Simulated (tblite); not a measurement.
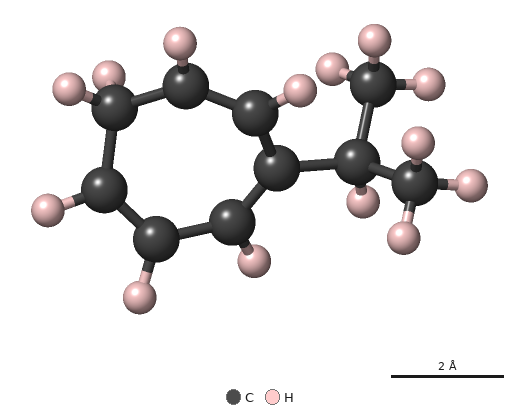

C$_{10}$H$_{14}$, before the relaxation. Style: ball-and-stick. Shown at a tilt.

All numbers below come from GFN2-xTB geometry optimisation, gas phase (tblite).

```xyz
24

C    -2.1817   -1.2448   -0.5161
C    -1.7296    0.2117   -0.3438
C    -2.5135    0.9004    0.7763
C    -0.2134    0.3226   -0.1268
C     0.5134    1.0955   -0.9333
C     1.9286    1.3600   -0.9078
C     2.8871    0.5159   -0.4982
C     2.6989   -0.8440    0.1051
C     1.5770   -0.9612    1.0910
C     0.3369   -0.4331    1.0068
H    -3.2524   -1.2727   -0.7959
H    -2.0798   -1.8307    0.4050
H    -1.6284   -1.7383   -1.2994
H    -1.9765    0.7247   -1.2717
H    -2.4294    0.4004    1.7378
H    -2.1933    1.9408    0.9162
H    -3.5871    0.9297    0.5220
H     0.0009    1.6344   -1.7347
H     2.2355    2.3223   -1.3174
H     3.9271    0.8323   -0.5906
H     3.6146   -1.0899    0.6424
H     2.5870   -1.6007   -0.6851
H     1.8097   -1.5321    1.9929
H    -0.3433   -0.6234    1.8328
```

### What does the optimiser find from here?

The largest move after the best rigid fit is that of H22, 0.73 Å. By element the largest moves are H 0.73 Å, C 0.28 Å. Near-neighbour distances that change, for instance: C4–C10 1.469 → 1.444 Å, C2–C4 1.536 → 1.513 Å, C4–C5 1.333 → 1.353 Å, C1–H11 1.107 → 1.088 Å. Among the angles between lasting bonds that change: C7–C8–C9 115.4° → 103.8°, C8–C9–C10 128.0° → 121.4°, C6–C7–C8 127.1° → 120.8°. Among other motions, torsion angles change about C7–C8 by about 30°, C8–C9 by about 30°. Over 104 geometry steps the energy falls by 26.0 kJ/mol.

Final geometry:

```xyz
24

C    -2.0980   -1.3131   -0.4416
C    -1.6823    0.1578   -0.3864
C    -2.4765    0.9049    0.6884
C    -0.1911    0.2730   -0.1604
C     0.5517    1.0688   -0.9645
C     1.9439    1.3737   -0.7856
C     2.8572    0.5142   -0.3210
C     2.5057   -0.9189   -0.0760
C     1.5938   -0.8640    1.1076
C     0.3558   -0.3704    1.0103
H    -3.1629   -1.3982   -0.6469
H    -1.8874   -1.8082    0.5033
H    -1.5528   -1.8311   -1.2279
H    -1.9155    0.6173   -1.3538
H    -2.3490    0.4410    1.6634
H    -2.1469    1.9398    0.7527
H    -3.5369    0.8932    0.4438
H     0.0422    1.6306   -1.7394
H     2.2458    2.3794   -1.0499
H     3.8672    0.8366   -0.1116
H     3.3885   -1.5243    0.1192
H     1.9674   -1.3209   -0.9398
H     1.9668   -1.2302    2.0540
H    -0.2985   -0.4309    1.8697
```

After the run, drawn alike:

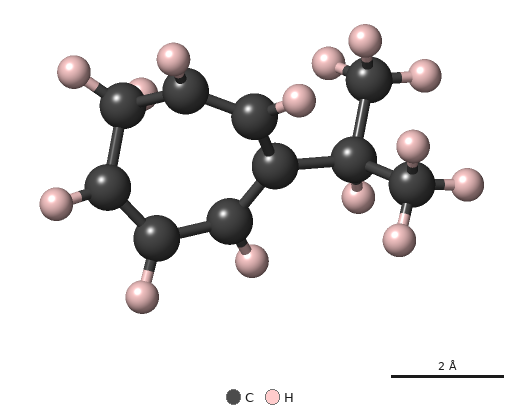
